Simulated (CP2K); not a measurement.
# CH8AlNSi2 (SMILES C=[N][Al]([SiH3])[SiH3]): MNDOD

What is the energy change on altering one bond length of CH8AlNSi2 at MNDOD? 

The results are computed with CP2K 2026.2.

2 further runs of the same task are left out: 2 set aside as unsound or not needed.

## (1) The structure to begin with

CH8AlNSi2: 13 atoms, total charge 0, spin state singlet. As SMILES, `C=[N][Al]([SiH3])[SiH3]`. Geometry: a rough force-field guess.

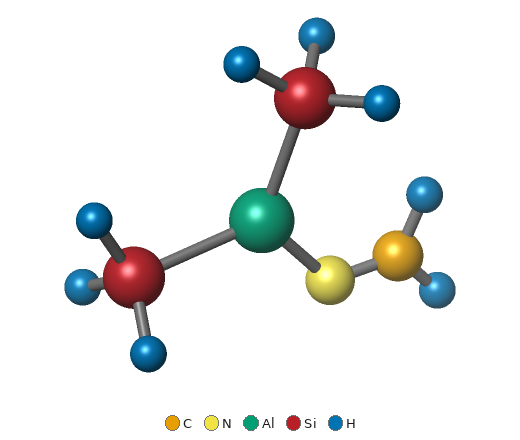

The structure, seen from a chosen angle (carbon amber, nitrogen yellow, aluminium teal, silicon red, hydrogen blue).

## (2) Energy and gradient at MNDOD

The input, calc.inp:

```
&FORCE_EVAL
  METHOD Quickstep
  &DFT
    ! Quickstep
    &QS
      METHOD MNDOD
      EPS_DEFAULT 1.0E-10
      &SE
        &COULOMB
          CUTOFF [angstrom] 50
          RC_RANGE [angstrom] 0
        &END COULOMB
        &EXCHANGE
          CUTOFF [angstrom] 50
          RC_RANGE [angstrom] 0
        &END EXCHANGE
      &END SE
    &END QS
    &POISSON
      PERIODIC NONE
      POISSON_SOLVER ANALYTIC
    &END POISSON
    &SCF
      SCF_GUESS ATOMIC
      EPS_SCF 1.0E-07
      MAX_SCF 100
      &DIAGONALIZATION
        ALGORITHM STANDARD
      &END DIAGONALIZATION
      &MIXING
        METHOD DIRECT_P_MIXING
        ALPHA 0.4
      &END MIXING
    &END SCF
    ! extra output
    &PRINT
      &MOMENTS
        PERIODIC F
        REFERENCE COM
        MAX_MOMENT 1
      &END MOMENTS
      &MO ON
        ENERGIES T
        OCCUPATION_NUMBERS T
        NDIGITS 6
        &EACH
          QS_SCF 0
        &END EACH
        ADD_LAST NUMERIC
      &END MO
      &HIRSHFELD OFF
      &END HIRSHFELD
    &END PRINT
  &END DFT
  &SUBSYS
    &CELL
      ABC 14.9 15.7 15.5
      PERIODIC NONE
    &END CELL
    &COORD
      C      7.665650    10.148200     5.932350
      N      8.046550     8.999800     6.125150
      Al     7.614750     8.029400     7.697350
      Si     6.380650     9.005000     9.391950
      Si     8.492150     5.836700     7.979950
      H      6.994550    10.717500     6.650050
      H      7.901750    10.708300     5.004750
      H      6.189850     8.055300    10.495250
      H      6.956250    10.237200     9.929850
      H      4.989150     9.325400     8.860750
      H      7.983650     4.982500     6.935650
      H      8.057150     5.324600     9.310450
      H      9.910850     5.905200     7.949650
    &END COORD
  &END SUBSYS
  &PRINT
    &FORCES ON
    &END FORCES
  &END PRINT
&END FORCE_EVAL

&GLOBAL
  PROJECT_NAME calc
  RUN_TYPE ENERGY_FORCE
  PRINT_LEVEL MEDIUM
&END GLOBAL
```

The run is started by

```sh
$ OMP_NUM_THREADS=1 cp2k.psmp -i calc.inp > calc.out 2>&1
```

What it wrote:

```text
CP2K| version string:                                       CP2K version 2026.2
[...]
 GLOBAL| Method name                                                        CP2K
[...]
 GLOBAL| Run type                                                   ENERGY_FORCE
[...]
                             - Atoms:                                         13
[...]
                             - Spherical basis functions:                     43
[...]
 Number of electrons:                                                         28
[...]
     1 P_Mix/Diag. 0.40E+00    0.0     0.84728423       -17.1589649077 -1.72E+01
[...]
    18 DIIS/Diag.  0.69E-07    0.0     0.00000007       -24.5933285071 -1.85E-13
  *** SCF run converged in    18 steps ***
  Core-core repulsion energy [eV]:                           1604.86093019879763
  Core Hamiltonian energy [eV]:                              -997.34919903678565
  Two-electron integral energy [eV]:                        -2553.46046695833502
  Electronic energy [eV]:                                   -2274.07943251595361
  Total energy [eV]:                                         -669.21850231715564
  Atomic reference energy [eV]:                               670.63339368283391
  Heat of formation [kcal/mol]:                                32.62817260028785
[...]
 SE_DIPOLE| Moment [Debye]          0.12076627      -1.07044940       0.53425181
 SE_DIPOLE| Derivative [a.u.]       0.00000000       0.00000000       0.00000000
 ENERGY| Total FORCE_EVAL ( QS ) energy [hartree]            -24.593328507102520
 FORCES| Atomic forces [hartree/bohr]
 FORCES|   Atom     x               y               z               |f|
 FORCES|      1 -4.43138152E-02  9.75098533E-02 -8.98629145E-03   1.07483204E-01
 FORCES|      2  3.06472326E-02 -1.06809399E-01  2.98967768E-02   1.15070925E-01
 FORCES|      3  9.95079684E-03 -1.31719339E-02  1.10627825E-03   1.65451519E-02
 FORCES|      4 -2.28879127E-02  2.64041589E-03 -4.76709022E-04   2.30446435E-02
 FORCES|      5 -2.02623256E-02  1.37607510E-02  1.10918422E-02   2.68877123E-02
 FORCES|      6  8.08908373E-03  4.16511975E-03 -1.34363743E-02   1.62270654E-02
 FORCES|      7 -3.91555502E-04  1.55713666E-03  4.39966263E-03   4.68348391E-03
 FORCES|      8  3.38050915E-03  9.93635363E-03 -1.14255067E-02   1.55145470E-02
 FORCES|      9 -4.49383293E-03 -1.28073797E-02 -6.78203508E-03   1.51729861E-02
 FORCES|     10  2.96374847E-02 -6.10478206E-03  9.61431873E-03   3.17503384E-02
 FORCES|     11  3.80133308E-03  3.56137744E-03  6.53111887E-03   8.35398445E-03
 FORCES|     12  6.82350565E-03  7.13791074E-03 -2.11928090E-02   2.33804438E-02
 FORCES|     13  1.94962044E-05 -1.37542393E-03 -3.40272075E-04   1.41702370E-03
[...]
```

It took 1.5 s on 1 thread of Intel Xeon Platinum 8259CL at 2.50GHz (Skylake/Cascade Lake), shared host; peak memory 0.18 GiB.

## (3) The distorted shape

The input, calc.inp:

```
&GLOBAL
   PROJECT_NAME calc
   RUN_TYPE ENERGY_FORCE
   PRINT_LEVEL MEDIUM
&END

&FORCE_EVAL
   METHOD QUICKSTEP
   &DFT
      CHARGE 0
      MULTIPLICITY 1
      &QS
         METHOD MNDOD
         EPS_DEFAULT 1.0E-10
         &SE
            &COULOMB
               CUTOFF [angstrom] 50
               RC_RANGE [angstrom] 0
            &END
            &EXCHANGE
               CUTOFF [angstrom] 50
               RC_RANGE [angstrom] 0
            &END
         &END
      &END
      &POISSON
         PERIODIC NONE
         POISSON_SOLVER ANALYTIC
      &END
      # SCF settings
      &SCF
         SCF_GUESS ATOMIC
         EPS_SCF 1.0E-07
         MAX_SCF 100
         &DIAGONALIZATION
            ALGORITHM STANDARD
         &END
         &MIXING
            METHOD DIRECT_P_MIXING
            ALPHA 0.4
         &END
      &END
      # extra output
      &PRINT
         &MOMENTS
            PERIODIC F
            REFERENCE COM
            MAX_MOMENT 1
         &END
         &MO ON
            ENERGIES T
            OCCUPATION_NUMBERS T
            NDIGITS 6
            &EACH
               QS_SCF 0
            &END
            ADD_LAST NUMERIC
         &END
         &HIRSHFELD OFF
         &END
      &END
   &END
   # structure
   &SUBSYS
      &CELL
         ABC [angstrom] 14.9 15.7 15.6
         PERIODIC NONE
      &END
      &COORD
         C      7.665650    10.148200     5.927192
         N      8.046550     8.999800     6.119991
         Al     7.614750     8.029400     7.692192
         Si     6.380650     9.005000     9.386792
         Si     8.492150     5.836700     7.974791
         H      6.994550    10.717500     6.644892
         H      7.901750    10.708300     4.999592
         H      6.170772     7.960342    10.600408
         H      6.956250    10.237200     9.924692
         H      4.989150     9.325400     8.855592
         H      7.983650     4.982500     6.930492
         H      8.057150     5.324600     9.305292
         H      9.910850     5.905200     7.944492
      &END
   &END
   # extra output
   &PRINT
      &FORCES ON
      &END
   &END
&END
```

The run is started by

```sh
$ OMP_NUM_THREADS=1 cp2k.psmp -i calc.inp -o calc.out
```

What it wrote:

```text
CP2K| version string:                                       CP2K version 2026.2
[...]
 GLOBAL| Method name                                                        CP2K
[...]
 GLOBAL| Run type                                                   ENERGY_FORCE
[...]
                             - Atoms:                                         13
[...]
                             - Spherical basis functions:                     43
[...]
 Number of electrons:                                                         28
[...]
     1 P_Mix/Diag. 0.40E+00    0.0     0.84723917       -17.1948156613 -1.72E+01
[...]
    22 DIIS/Diag.  0.55E-07    0.0     0.00000010       -24.5831927980  2.84E-14
  *** SCF run converged in    22 steps ***
  Core-core repulsion energy [eV]:                           1600.55710199212035
  Core Hamiltonian energy [eV]:                              -996.79467607695062
  Two-electron integral energy [eV]:                        -2545.41024312486343
  Electronic energy [eV]:                                   -2269.49979763938200
  Total energy [eV]:                                         -668.94269564726187
  Atomic reference energy [eV]:                               670.63339368283391
  Heat of formation [kcal/mol]:                                38.98842600765134
[...]
 SE_DIPOLE| Moment [Debye]          0.07234047      -1.19117309       0.73100768
 SE_DIPOLE| Derivative [a.u.]       0.00000000       0.00000000       0.00000000
 ENERGY| Total FORCE_EVAL ( QS ) energy [hartree]            -24.583192798042418
 FORCES| Atomic forces [hartree/bohr]
 FORCES|   Atom     x               y               z               |f|
 FORCES|      1 -4.43083092E-02  9.77013357E-02 -9.14741258E-03   1.07668252E-01
 FORCES|      2  3.04385528E-02 -1.06836833E-01  3.03130409E-02   1.15149880E-01
 FORCES|      3  9.80669693E-03 -1.39510916E-02  2.02333609E-03   1.71725988E-02
 FORCES|      4 -2.72303871E-02 -2.00951296E-02  2.57702783E-02   4.25372244E-02
 FORCES|      5 -2.03236417E-02  1.35822660E-02  1.13792370E-02   2.69632231E-02
 FORCES|      6  8.09946974E-03  4.15151615E-03 -1.34430941E-02   1.62343240E-02
 FORCES|      7 -3.96758868E-04  1.55261532E-03  4.41290345E-03   4.69486409E-03
 FORCES|      8  8.43271951E-03  3.46471486E-02 -4.07158100E-02   5.41231267E-02
 FORCES|      9 -4.87221628E-03 -1.36230159E-02 -5.99294434E-03   1.56601544E-02
 FORCES|     10  2.97253302E-02 -6.68776789E-03  1.05871918E-02   3.22553891E-02
 FORCES|     11  3.79546518E-03  3.65867001E-03  6.49404245E-03   8.36444915E-03
 FORCES|     12  6.84673066E-03  7.19180943E-03 -2.12879168E-02   2.34898967E-02
 FORCES|     13 -1.36517840E-05 -1.29152296E-03 -3.92852288E-04   1.35001884E-03
[...]
```

Wall time 1.5 s (1 thread of Intel Xeon Platinum 8259CL at 2.50GHz (Skylake/Cascade Lake), shared host); peak memory 0.18 GiB.

## (4) Summary of results

Level: MNDOD.

```
                                                          quantity          value
                                         first shape: total energy   -24.59333 Eh
                                        first shape: dipole moment         1.20 D
                                          first shape: HOMO energy       -9.60 eV
            first shape: heat of formation at this unrelaxed shape  32.6 kcal/mol
                             first shape: largest force on an atom     5.917 eV/Å
                                     distorted shape: total energy   -24.58319 Eh
                                    distorted shape: dipole moment         1.40 D
                                      distorted shape: HOMO energy       -9.61 eV
        distorted shape: heat of formation at this unrelaxed shape  39.0 kcal/mol
                         distorted shape: largest force on an atom     5.921 eV/Å
energy change with the Si4–H8 bond stretched from 1.468 to 1.615 Å       0.276 eV
```

In words: With the Si4–H8 bond stretched from 1.468 to 1.615 Å the energy rises by 0.28 eV (26.6 kJ/mol). The first shape isn't relaxed at this level, so the change isn't measured from a minimum. The largest force (first shape) is 5.92 eV/Å: the shape isn't a stationary point for this species at this level.
